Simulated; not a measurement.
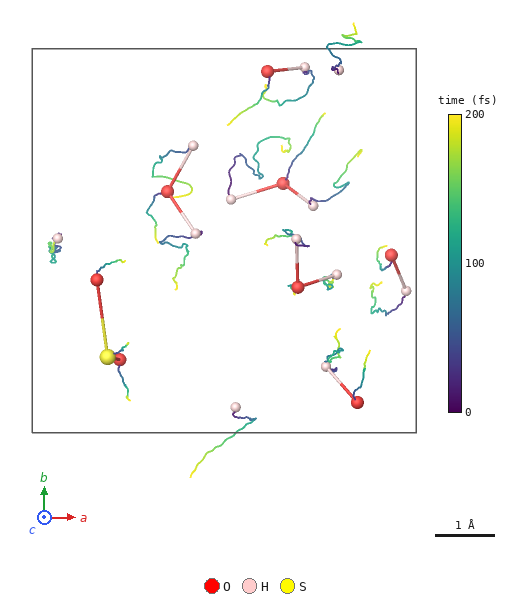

Molecular dynamics of a periodic cell with 6 H2O + 1 SO2 at 1.023 g/cm³, 200 fs long. It starts from the last geometry of an earlier run, with fresh velocities. Lines trace each atom's path, coloured by time; spheres stand at the starting positions. Seen along the c axis in the simulation cell.

All numbers below come from an electronic-structure code, DFT PBE-D3(BJ), scalar-relativistic, plane waves, PAW. Settings: plane-wave cutoff 420 eV; k-point mesh 1 × 1 × 1; Fermi-Dirac smearing 0.02 eV; low-accuracy preset; constant energy (NVE); velocities drawn for 250 K; time step 0.5 fs; H given the mass 2.014 u.

### Describe the motion.

In the second half of the run the atoms are, in the root-mean-square, this far from where they began (common drift taken out): H 0.82 Å, O 0.82 Å, S 0.60 Å. The heavy atoms stay within a fraction of a molecule's size of their starting places; so short a run doesn't tell a liquid from a solid. The mean temperature in the second half is 282 K (standard deviation 27 K). The potential energy in the second half lies on average 4.0 meV per atom below the first frame. The total energy stays between −0.065 and 0.057 meV per atom of its start. A straight-line fit has a slope that amounts to −0.0033 meV per atom over 200 fs (under 0.1 % of the mean kinetic energy), and the ripple about it is 0.8 % of the kinetic energy's fluctuation. With a drift under 2 % and a ripple under 7 %, the integration is accurate.

Limits of the set-up: the program's low-accuracy preset was used; masses were changed (H 2.014 u), which shifts the vibrations; the periodic images lie only 6.5 Å apart, so the values are limited by the cell's size.

The run took 5.2 min on 1 thread of Intel(R) Xeon(R) Platinum 8488C (Sapphire Rapids), with other jobs on the host, peak memory 0.38 GiB.
